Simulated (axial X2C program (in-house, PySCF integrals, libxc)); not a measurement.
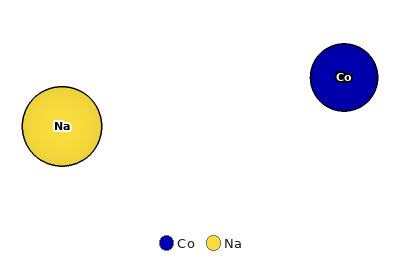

Figure 1. The molecule at the reference distance of 3.119 Å.

**Relativistic diatomic calculation for CoNa⁺**

- system: CoNa⁺, single determinant with Ω = 3/2 (not the lowest found).
- method: PBE0, two-component X2C with atomic mean-field Coulomb and Gaunt terms, Co dyall-cv3z, Na dyall-cv3z (cores contracted) (axial X2C program (in-house, PySCF integrals, libxc))

## Input file
```
{"zs": [27, 11], "q": 1, "bas": ["dyall-cv3z", "dyall-cv3z"], "levels": ["PBE0", "HF", "BLYP"], "cc": true, "r0": 2.66, "thr": -1.0, "nmax": 90, "npts": 10, "nst": 2, "ntry": 6}
```

The line is the task of a batch: nuclear charges, charge, bases, the levels to run, a first guess of the distance and further settings. This report covers PBE0 with spin-orbit coupling. The log is that of the reference distance 3.119 Å.

Hardware: 1 thread of AMD EPYC (Zen 3), 24 GiB of memory available, shared host.

Launched within a batch (the task file carries these settings):
```bash
python <driver script> task.json out
```

## The program's output
```
two-component X2C + atomic mean field  PBE0
basis functions 180  fitting functions 922  grid points 5087
iter        total energy     max residual
   1      -1554.868503306     2.26e-02
   2      -1554.868924276     2.10e-04
   3      -1554.868924654     1.26e-04
   4      -1554.868924725     3.01e-05
   5      -1554.868924733     9.29e-06
converged
one-electron -2247.75965296  Coulomb 716.81665367  exact exchange -18.10423555  xc functional -55.80078001  nuclear repulsion 50.38975045  atomic mean-field constant -0.41066033
```

## The points of the curve

```csv
R (Å),E (hartree),"dipole (D; origin at the first atom, positive when the second is positive)",highest filled (eV),lowest empty (eV)
2.713,−1554.865858,9.01,−11.13,−8.37
2.838,−1554.867992,9.57,−10.99,−8.26
2.932,−1554.868774,10.00,−10.89,−8.18
3.025,−1554.869053,10.45,−10.78,−8.10
3.119,−1554.868925,10.91,−10.67,−8.02
3.228,−1554.868404,11.46,−10.55,−7.92
3.337,−1554.867613,12.03,−10.43,−7.83
3.478,−1554.866301,12.78,−10.27,−7.71
3.649,−1554.864506,13.72,−10.09,−7.56
```

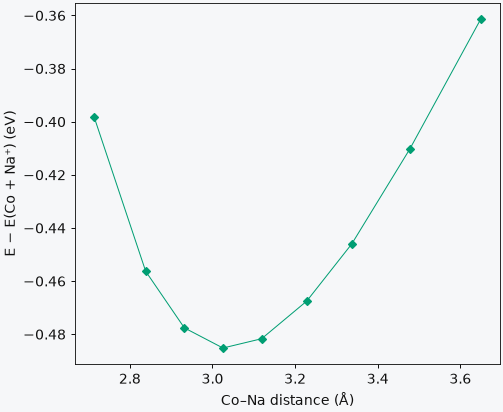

Figure 2. Energy at 9 bond lengths, for one set of occupations held fixed; the line joins the points. A polynomial of degree 6 through 9 points gives rₑ = 3.039 Å, ωₑ = 138.7 cm⁻¹, ωₑxₑ = 0.84 cm⁻¹ and Bₑ = 0.1104 cm⁻¹. The minimum lies 0.49 eV below Co + Na⁺, each computed as one determinant at the same level.

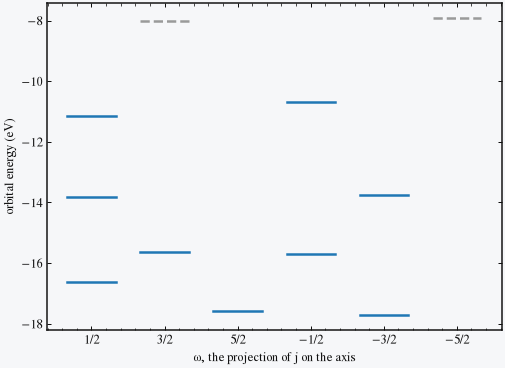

Figure 3. Orbital energies near the frontier at 3.12 Å, filled (solid) and empty (dashed). The highest filled spinor (−1/2; 63 % Co s, 14 % Na s) lies at −10.67 eV, the lowest empty one (3/2; 100 % Co d) at −8.02 eV.

## Summary

- outcome: converged
- bond length rₑ: 3.039 Å
- ωₑ: 138.7 cm⁻¹
- energy at the minimum: −1554.86905 hartree
- depth below the fragments: 0.49 eV
- wall time: 4.1 s
- peak memory: 0.58 GiB

## Notes

Limits: 9 of the 10 points asked for were kept.
